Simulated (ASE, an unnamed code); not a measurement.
# Localised basis functions on CdS(110) slab, H on both faces (150 atoms), part 2 of 2

Wanted: errors and times of a linear-scaling basis for CdS(110) slab, H on both faces (150 atoms). A setting counts as converged where the r.m.s. difference of forces stays under 1 % of the r.m.s. force.

unnamed code; Kohn-Sham DFT, PBE, PAW (set soft_2), plane waves.

The cell: 45 Cd, 45 S and 60 H. Caps of real hydrogen don't mimic the fractional bonds of a polar compound. Beside vacuum, support functions can miss their usual error bounds without a warning. Only the Γ point is sampled, in a cell whose shortest periodic width is 17 Å.

So far. Step 2 (Plane-wave single point): Mean Löwdin charges: Cd +1.24, H -0.15, S -0.79 e (they miss 0.92 % of the electrons, so they add up to more than the cell's charge).

## 3. Local order (continued)

A closer look about H101, whose charge lies farthest from its element's mean: 13 atoms, nearest first, numbered in the order of the input, with positions taken from that point.

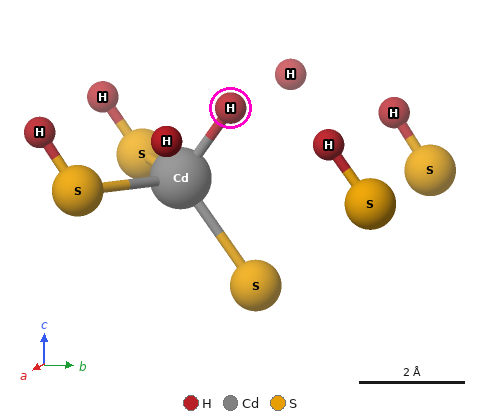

The atoms of the table, within 4.2 Å (arrows a, b, c point along x, y, z); some may hide others; the central atom is ringed.

```tsv
atom	x	y	z	distance (Å)	bonds	Löwdin charge (e)	Fx	Fy	Fz (eV/Å)
H101	0.00	0.00	0.00	0.00	1	-0.51	0.01	0.14	0.24
Cd17	0.00	-1.00	-1.41	1.73	4	1.22	-0.01	0.91	1.01
H114	2.06	2.59	-0.26	3.32	1	0.20	-0.03	0.34	-0.67
H150	-2.11	2.62	-0.30	3.38	1	0.20	-0.01	-0.88	1.03
S16	-0.06	0.48	-3.43	3.46	4	-1.11	0.43	-0.24	-0.14
S78	-2.10	-2.41	-1.35	3.47	4	-0.62	0.33	-0.61	-1.08
S18	2.06	-2.43	-1.39	3.48	4	-0.63	0.10	-0.13	-0.96
H142	-2.06	-3.18	-0.27	3.80	1	0.20	-0.03	-0.38	0.37
H102	2.06	-3.19	-0.30	3.81	1	0.20	0.00	-0.44	0.41
H141	-4.10	-0.05	-0.01	4.10	1	-0.51	-0.04	0.57	0.88
H109	4.13	-0.02	0.01	4.13	1	-0.50	-0.02	0.37	0.52
S90	-2.06	3.36	-1.37	4.17	4	-0.63	-0.02	0.53	-1.33
S36	2.04	3.42	-1.37	4.21	4	-0.63	0.21	-1.08	0.11
```

The column of bonds counts only the pairs H-Cd within 2.12 Å, H-S within 1.70 Å, Cd-S within 2.98 Å; other neighbours, such as metal atoms beside each other in a compound, aren't counted, and periodic images can show an atom twice.

## 4. Support functions medium

With localised support functions most steps grow linearly with size, though the diagonalisation grows faster unless the density matrix is cut; this run measures error and cost at this size.

This step: Kohn-Sham DFT, PBE, PAW (set soft_2), localised support functions (medium) (unnamed code).

Contents of input.yaml:

```yaml
crystal:
  lattice:
    - [20.56974, 0.0, 0.0]
    - [0.0, 17.454, 0.0]
    - [0.0, 0.0, 18.89004]
  atoms:
    [... the 150 atom lines of step 2 ...]
kpoints:
  mp_grid: { grid: [1, 1, 1] }
hamiltonian:
  xc: pbe
scf:
  occupations: { method: fermi_dirac, width: 0.025 }
  eigensolver: { kind: { support_functions: { accuracy: medium } } }
  mixing: { beta: 0.4 }
  max_iter: 150
output:
  forces: true
```

Launch:

```bash
> dft run input.yaml --threads 32 --pin off --max-ram 92160MiB --backend cuda --events-out ev --progress --plain --runs-dir out --max-vram 78GiB
```

Numbers of over 12 decimals in the logs are rounded to 6 here.

Log:

```text
Warning: scf.eigensolver.kind.support_functions: disabling space-group detection — the functions' gradient is summed over unrotated k-points, so no spatial operation reduces the k-mesh or symmetrises the density; time reversal is kept, so that k and −k are solved as one point where they differ and the mesh holds both, and exact exchange and, on two spinor components, a DFT+U term hold to it where the run has them: [...]
settings of this run that can trade accuracy for cost: scf.eigensolver.kind.support_functions [...]
[...]
GPU FFT provider: cuFFT
GPU libraries: cuBLAS 13.8.1, cuFFT 12.4.0, cuSOLVER 12.3.2
[...]
Crystal: 150 atoms, lattice volume = 6781.982 Å³
Basis set: ecut = 420 eV, 132521 PW (Γ), exchange–correlation on 288×240×256 points (8 copies of the dense FFT grid, shifted against one another)
Bands: 738, of which v1, the nominal top of the filled ones, is band 615 counted from 1 (614 counted from 0)
Symmetry: 1 space group operations
k-points: 1
[...]
GPU buffer pool allocated for 2211840 grid points (all kernels)
[...]
SCF iter   1: F=—  HF=-412982.810382 eV  |F-HF|=—  |Δ(HF+E_count)|=         —  Δρ=3.85e-2  dr2=1.40e2  ethr=1.00e-1
[...]
SCF iter  13: F=-413008.517471 eV  HF=-413008.517471 eV  |F-HF|=1.80e-7  |Δ(HF+E_count)|=   8.02e-7  Δρ=4.22e-6  dr2=1.18e-6  ethr=1.22e-9
SCF 1 converged in 13 iterations: F = -413008.538881 eV  dr2 = 1.18e-6
[...]
SCF converged after 13 iterations
Stability not checked: this state was not tested for a lower state beside it, because the mixer in use, unlike msr1, does not test its closes by its own steps (another_mixer; see scf.mixing.algorithm and scf.lower_state_search)
Free energy (F): -413008.538881 eV
[...]
Internal energy: -413008.538881 eV  (E = F + TS)
E sigma→0 (E₀):  -413008.538881 eV
Fermi energy:    -0.261458 eV
[...]
--- Forces (eV/Å), atoms counted from 1 ---
[... 150 lines of forces left out ...]
  max |Σ_I F_I| component: 8.86e-3 eV/Å
--- Band table (eV) ---
[... left out ...]
  guard bands above this table: 106 of the run's 738 bands (output.publish_guard_bands: true publishes all)
```

Elapsed: 5.2 s, on 1 × NVIDIA GB200 with 32 threads of Arm Neoverse V2, shared host; peak memory 2.1 GiB; 18 s of CPU time.

That memory is the host's; the program planned up to 6.7 GiB on the GPU.

The program notes that the band table was not solved further than the SCF left it and it switched symmetry off.

Keys that differ from the reference: support_functions.accuracy = "medium", scf.max_iter = 150 and scf.mixing.beta = 0.4.

Forces differ from the reference by 2.0 meV/Å r.m.s., 0.34 % of their size, within a tolerance of 1 %; the energy by -1.9 meV/atom. The two runs also began from different starting densities, which bears on cycles and time.

## 5. All settings compared

Differences are against the plane-wave reference (Kohn-Sham DFT, PBE, PAW (set soft_2), plane waves), whose r.m.s. force component is 0.569 eV/Å. Energies are set beside the reference only for runs with its functional, potentials and electron count. Times are for 1 × NVIDIA GB200 with 32 threads of Arm Neoverse V2, shared host. The reference's time includes the DOS, which some other runs skip.

```tsv
run	Δ force, r.m.s. (meV/Å)	share of r.m.s. force (%)	Δ energy (meV/atom)	Δ gap (eV)	cycles	time	host memory (GiB)	planned on the GPU (GiB)
reference	-	-	-	-	9	3.8 s	2.1	14
support functions medium	1.96	0.345	-1.86	4.0e-4	13	5.2 s	2.1	6.7
```

## 6. Summary of results

```yaml
free_energy_per_atom: -2753.3884 eV/atom
r_m_s_force_component: 0.5687 eV/Å
spacing_of_highest_filled_and_lowest_empty_level: 2.05 eV
wall_time_of_the_2_dft_runs: 9.1 s
```

What this shows: Against plane waves at 420 eV, the forces differ by 2.0 meV/Å (0.34 %) with support functions medium. At 150 atoms the run with support functions medium takes roughly 1.4 times the time of plane waves (whose run also made extra analyses, so the like-for-like ratio is larger), in 13 SCF cycles against 9. Differences between support functions and plane waves include what basis error the plane-wave run still has.

Between filled and empty levels lie 2.05 eV at Γ alone; the mesh holds the band edges only if they fold onto it, so the gap at this level can be narrower or closed, and states at the surface or the caps may set it. Counting bonds as in the table, all Cd atoms have 4, all H atoms have 1 and all S atoms have 4 bonded neighbours.

**Limits.** The geometry was built by rule, was displaced at random and isn't relaxed at this level: its force components are 0.57 eV/Å r.m.s.

[Logs are printed without paths, hosts, clocks, repeated set-up lines and the standing remarks that a program may print on its own settings, such as how far it seeks lower states.]

[Hosts, paths, dates, database ids (printed as entryN), source tags and the programs' standing remarks are cut or masked in the printed files.]
